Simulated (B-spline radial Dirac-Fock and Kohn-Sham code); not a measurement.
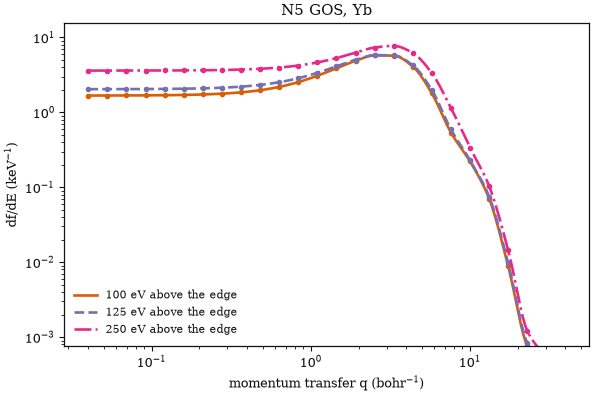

The generalised oscillator strength of one subshell against momentum transfer, at the energies in the key. The figure is for atomic Yb, N5 (4d5/2) edge at 182.4 eV. Computed with a B-spline radial atomic code: first Born approximation, a Dirac–Hartree–Slater potential with a Latter tail, continuum alone (no white lines).

What is the optical limit 250 eV above the edge?

Answer. 3.61 keV⁻¹.
